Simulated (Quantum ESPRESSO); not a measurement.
# Thin-slab swings and surface energies of 12 metal faces

How much does the work function still swing with the number of layers, and what surface energies do the series give?

**Method.** Quantum ESPRESSO 7.5 driven by ASE, PBE with GBRV files, ESM (bc1), cold smearing of 0.02 Ry; unrelaxed slabs of 3 to 8 layers (2 to 8 for hcp) at the tabulated lattice constant. The surface energy is the intercept of a line through the energies of all but the thinnest slab, over twice the area.

What came out:

| face | φ, thinnest (eV) | φ, thickest (eV) | swing over the last three (eV) | γ (J/m²) | scatter about the line (J/m²) | γ from the liquid, measured (J/m²) |
| --- | --- | --- | --- | --- | --- | --- |
| W(100) | 4.34 | 4.23 | 0.04 | 4.34 | ±0.03 | - |
| Mo(100) | 4.11 | 3.95 | 0.01 | 3.56 | ±0.02 | - |
| W(110) | 4.90 | 4.91 | 0.01 | 3.29 | ±0.01 | - |
| Ir(110) | 5.12 | 5.00 | 0.07 | 3.23 | ±0.04 | - |
| Os(0001) | 5.16 | 5.35 | 0.05 | 3.00 | ±0.00 | - |
| Ir(100) | 5.43 | 5.54 | 0.03 | 2.99 | ±0.02 | - |
| Ta(100) | 3.82 | 4.01 | 0.03 | 2.87 | ±0.03 | - |
| V(100) | 3.80 | 3.84 | 0.01 | 2.77 | ±0.03 | - |
| Nb(100) | 3.68 | 3.76 | 0.02 | 2.69 | ±0.04 | - |
| Ru(0001) | 5.08 | 5.09 | 0.04 | 2.68 | ±0.01 | - |
| V(110) | 4.83 | 4.81 | 0.01 | 2.53 | ±0.01 | - |
| Rh(100) | 4.98 | 5.06 | 0.01 | 2.48 | ±0.01 | - |

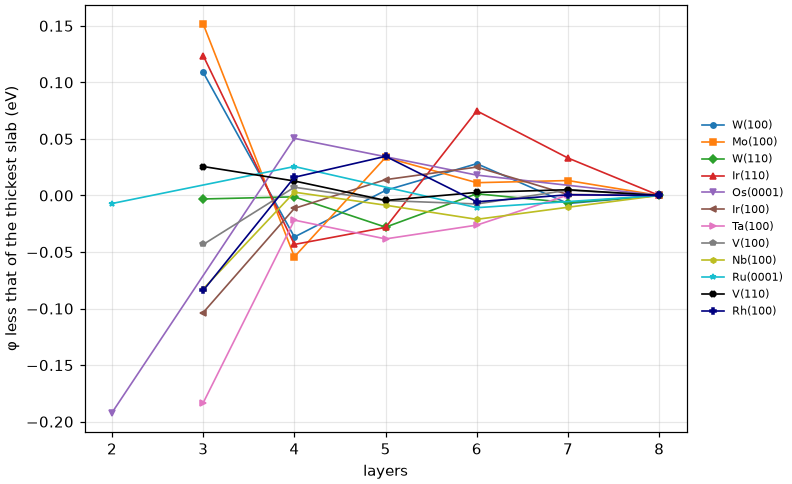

Work function against thickness.

What this shows: Over the last three thicknesses the swing is 0.01 to 0.07 eV, largest on Ir(110); 10 of 12 faces hold within 0.05 eV. Surface energies run from 2.48 (Rh(100)) to 4.34 J/m² (W(100)).

Caveats: Slabs are unrelaxed, so relaxed surface energies are lower. One mesh a face. The intercept is uncertain by about twice the scatter; values nearer than that are not ranked. Rows were grouped by surface energy.

Measured cost of this study's runs, whether or not they are used above (Quantum ESPRESSO, PBE, cutoff 40 Ry), on shared hosts:

| run | formula | k-mesh | hardware | wall time |
| --- | --- | --- | --- | --- |
| whole script of 6 runs | W | 10×10×1 | 4 MPI ranks of Arm Neoverse V2 | 13 min |
| whole script of 6 runs | Mo | 10×10×1 | 4 MPI ranks of Arm Neoverse V1 | 14 min |
| whole script of 6 runs | W | 12×12×1 | 4 MPI ranks of Arm Neoverse V2 | 21 min |
| whole script of 6 runs | Ir | 8×12×1 | 4 MPI ranks of Arm Neoverse V2 | 18 min |
| whole script of 4 runs | Os | 12×12×1 | 4 MPI ranks of Arm Neoverse V2 | 5.3 min |
| whole script of 6 runs | Ir | 12×12×1 | 4 MPI ranks of Arm Neoverse V2 | 9.9 min |
| whole script of 6 runs | Ta | 8×8×1 | 4 MPI ranks of Arm Neoverse V1 | 14 min |
| whole script of 6 runs | V | 10×10×1 | 4 MPI ranks of Arm Neoverse V2 | 16 min |
| whole script of 6 runs | Nb | 8×8×1 | 4 MPI ranks of Arm Neoverse V2 | 11 min |
| whole script of 4 runs | Ru | 12×12×1 | 4 MPI ranks of Arm Neoverse N1 | 8.7 min |
| whole script of 6 runs | V | 12×14×1 | 4 MPI ranks of Arm Neoverse V2 | 26 min |
| whole script of 6 runs | Rh | 12×12×1 | 4 MPI ranks of Arm Neoverse V2 | 10 min |
